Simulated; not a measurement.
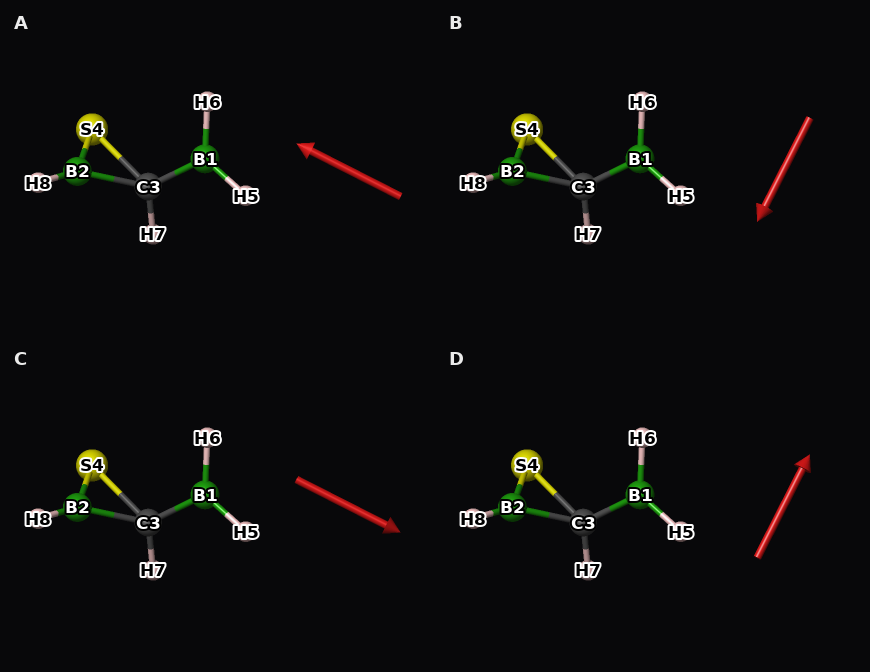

The same molecule four times, each with an arrow. The geometry was computed by an optimisation with PBE0-D4/def2-TZVP. No frequency run is at hand to confirm it as a minimum. Properties computed with RKS PBE0-D4/def2-TZVP.

**Which arrow points along the dipole moment, from the negative to the positive end?**

B. The dipole moment is 0.90 D; it points from the side of H6 to the side of H8 (the outermost atoms at the two ends).

Time and hardware: the PBE0-D4/def2-TZVP run behind this (8 atoms in its input) took 21 s of wall time on 2 threads of Arm Neoverse V1. The host was shared, and the program was a development build.
